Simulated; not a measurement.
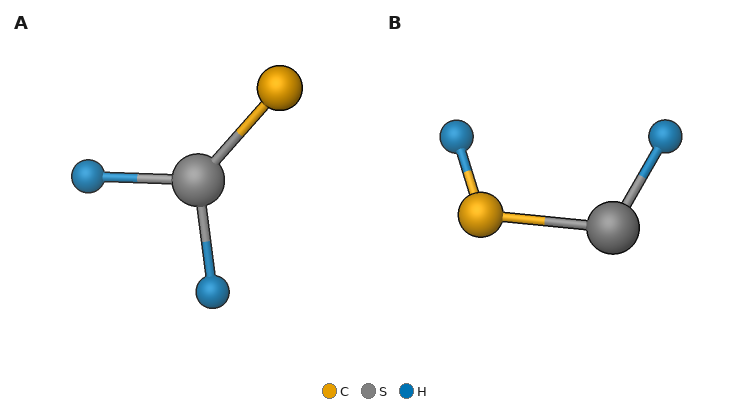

2 stationary structures of one formula. Geometries: PBE0-D4/def2-TZVP. Electronic energies: ωB97M-V/def2-TZVPP, without zero-point energy. No frequency run is at hand to confirm each as a minimum.

**Which is lowest in energy, and by how much?**

B is lowest (Cs); A lies 3.235 eV above it (C2v).

Timing: of two timed runs behind this (wB97M-V/def2-TZVPP; inputs of 4 atoms), the shorter took 1.8 s of wall time and the longer 1.9 s, on 2 threads of Arm Neoverse V2. The hosts were shared, and the program was a development build.
